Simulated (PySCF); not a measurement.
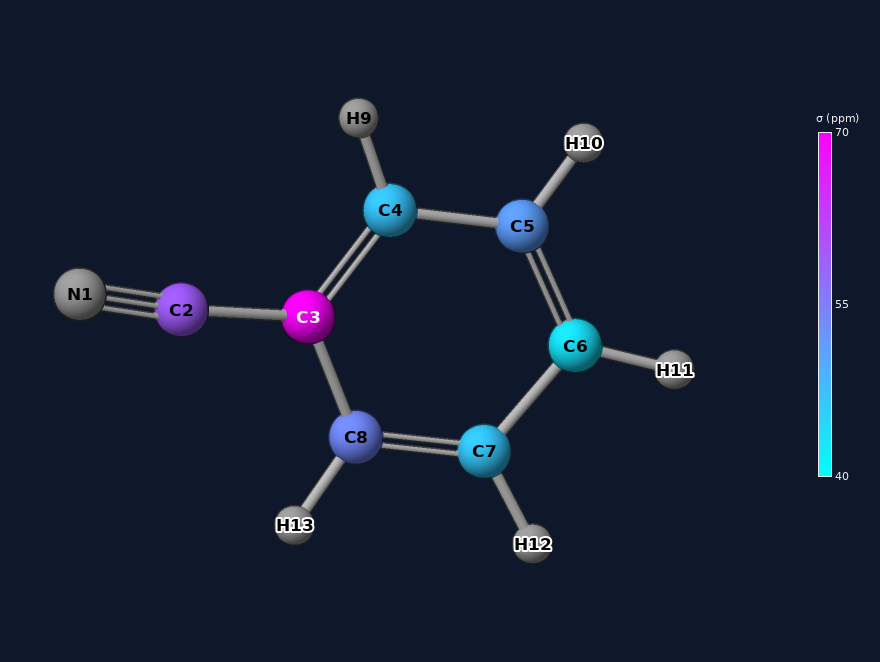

Atoms are coloured by their isotropic NMR shieldings (C only, the others grey). Geometry: a frame of a GFN2-xTB molecular-dynamics simulation, not a minimum. Level of theory: GIAO PBE0/pcSseg-1 NMR shielding, non-relativistic, gas phase (PySCF 2.14.0).

List the isotropic NMR shieldings of the C atoms.

```json
{"atom": "C2", "σ (ppm)": "59.1"}
{"atom": "C3", "σ (ppm)": "69.7"}
{"atom": "C4", "σ (ppm)": "46.6"}
{"atom": "C5", "σ (ppm)": "51.2"}
{"atom": "C6", "σ (ppm)": "43.0"}
{"atom": "C7", "σ (ppm)": "46.3"}
{"atom": "C8", "σ (ppm)": "53.7"}
```

The PBE0/pcSseg-1 NMR shielding run behind this (13 atoms in its input) took 46 s on one thread (processor not recorded).
